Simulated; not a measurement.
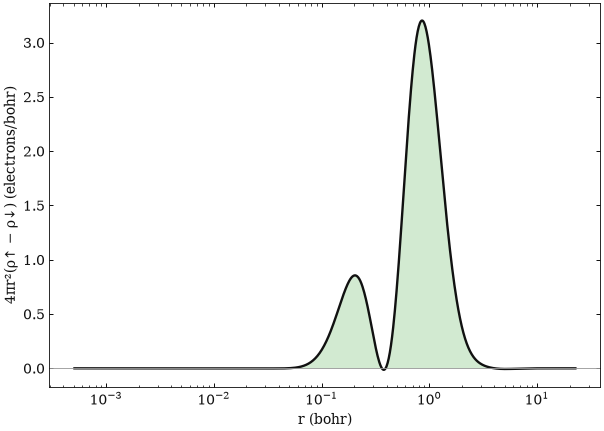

The neutral einsteinium atom in the configuration [Rn] 5f11 7s2 (high spin). Level of theory: scalar-relativistic Kohn-Sham, revPBE, spin-polarised, spherical densities, finite nucleus. Computed with the in-house radial solver.

The plot shows the radial spin density.

> What does the plot show?

The curve integrates to 3 unpaired electrons, held by 5f (+3). Its largest value, 3.20 electrons/bohr, lies near r = 0.86 bohr. Regions of the opposite sign hold 0.017 electrons in all, from the polarisation of filled shells.

Cost: the run behind this took 0.5 s on one thread of Arm Neoverse N1. The host was shared with other jobs, which can slow a run.
